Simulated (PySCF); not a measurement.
# C$_{6}$H$_{12}$O: what the fields show

```xyz
19

C     1.9791   -0.0015    0.4259
C     0.8954    0.0473   -0.6492
C     0.0249    1.3074   -0.5171
C    -1.1177    0.8837    0.3962
C    -1.4552   -0.5301   -0.0958
O    -2.1558   -1.3131    0.8359
C    -0.0930   -1.1273   -0.5138
H     1.5413    0.0452    1.4203
H     2.5523   -0.9227    0.3450
H     2.6649    0.8357    0.3152
H     1.3858    0.0265   -1.6260
H    -0.3746    1.5876   -1.4931
H     0.5856    2.1528   -0.1212
H    -1.9750    1.5524    0.3491
H    -0.7792    0.8354    1.4340
H    -2.1241   -0.4701   -0.9593
H    -1.6217   -1.3876    1.6360
H     0.2438   -1.8267    0.2538
H    -0.1865   -1.6856   -1.4436
```

Geometry: GFN2-xTB.

Computed with PySCF 2.14.0, PBE0/pcSseg-1, SCF density, gas phase, non-relativistic.

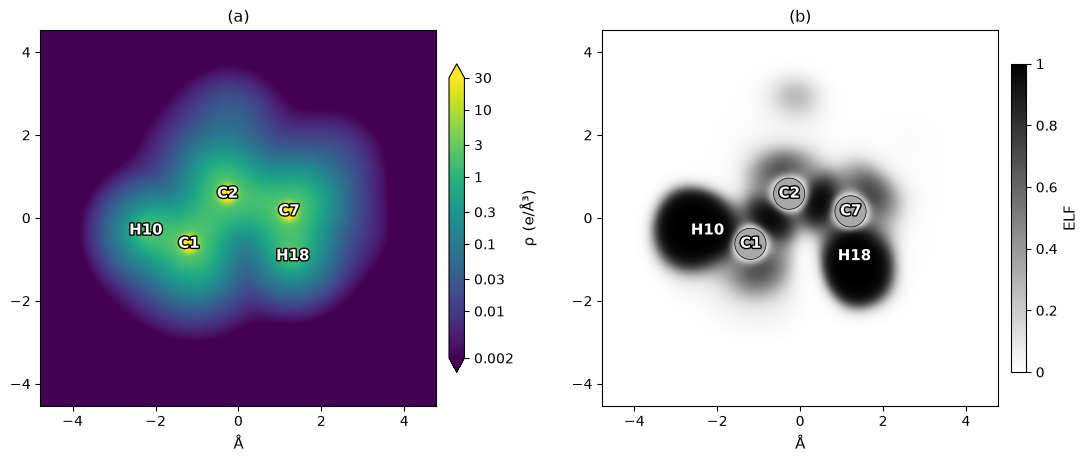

Figure 1. (a) electron density; (b) electron localisation function on the plane of atoms C2, C1 and H10. Grey discs cover the atomic cores in the ELF map.

### Interpret the plot.

The plane passes through C and H nuclei. C–C (1.53 Å): ρ at the midpoint is about 1.6 e/Å³; the ELF peaks at about 0.95 between the atoms (a shared electron pair). C–H (1.09 Å): ρ at the midpoint is about 2 e/Å³; the ELF climbs to about 1 towards the hydrogen, as it does in any bond to H: an ordinary covalent bond to hydrogen.

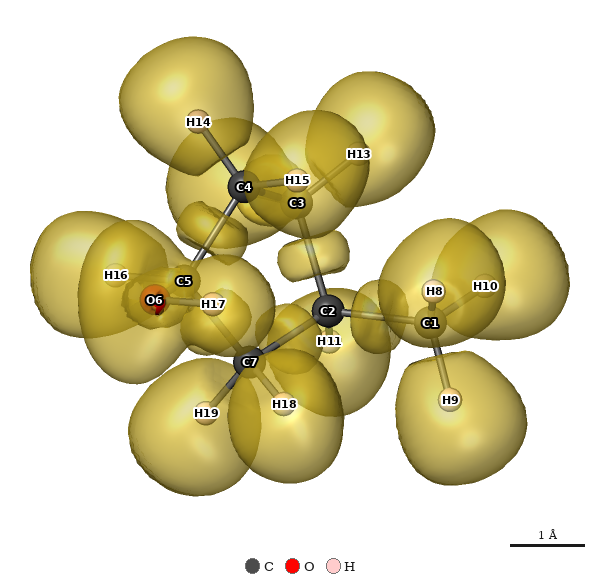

Figure 2. Isosurface of the electron localisation function at 0.75 (yellow), seen at a tilt. Only the valence region is drawn (cores and ρ < 0.01 e/Å³ removed).

### What do the ELF domains correspond to?

The ELF exceeds this value in six regions between bonded C–C atoms (shared pairs), eleven regions around hydrogen nuclei and one joined region spread over several atoms (H, O), in which their bonds and any lone pairs are merged. Along the contacts the grid gives the following. C–O (1.40 Å): the ELF peaks at about 0.90 between the atoms: a shared but strongly polarised pair. C–C (1.52 Å): the ELF peaks at about 0.95 between the atoms: a shared electron pair.

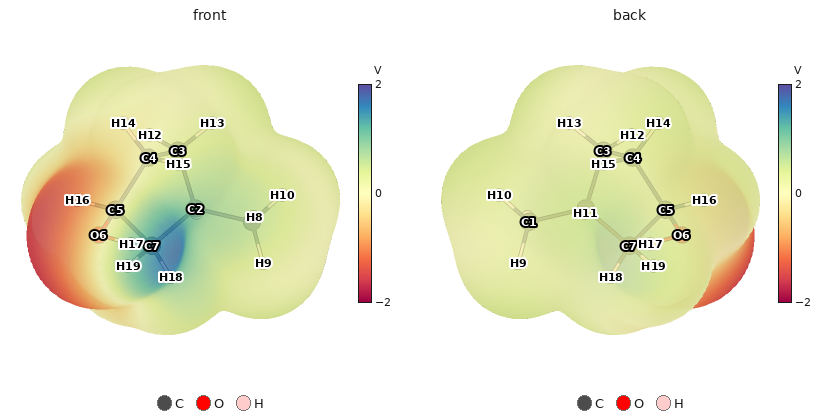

Figure 3. The molecular electrostatic potential painted on the density surface at 0.001 e/bohr³, seen from the front and from behind; red is negative and blue positive.

### Describe the electrostatic potential map.

The most negative region (about −1.6 V, or −37 kcal/mol for a unit charge) lies over O6, the most positive (about +1.7 V, or +39 kcal/mol for a unit charge) over H17. O6 is a likely acceptor of a hydrogen bond.

### What dipole moment does the calculation give?

Its dipole moment is 1.71 D.

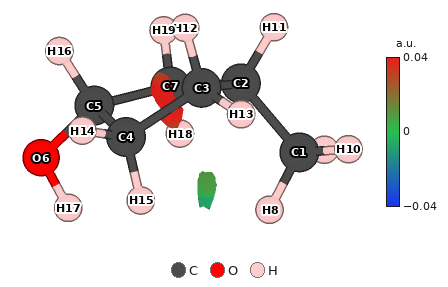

Figure 4. Non-covalent interaction (NCI) plot: the surface where the reduced density gradient is 0.5, for densities under 0.05 a.u., coloured by sign(λ₂)ρ; seen from one side.

### Identify the weak interactions.

- Between H8 and C1 on one side and H15 and C4 on the other: a weak contact (green)
- Inside the ring or cage of C2, C3, C4, C5 and C7: steric crowding (red)

Cost: the PBE0/pcSseg-1 NMR shielding run behind this (19 atoms in its input) took 28 s on one thread of Intel Xeon Platinum 8488C, with a peak memory of 0.82 GiB. The host was shared, so the time is rough.
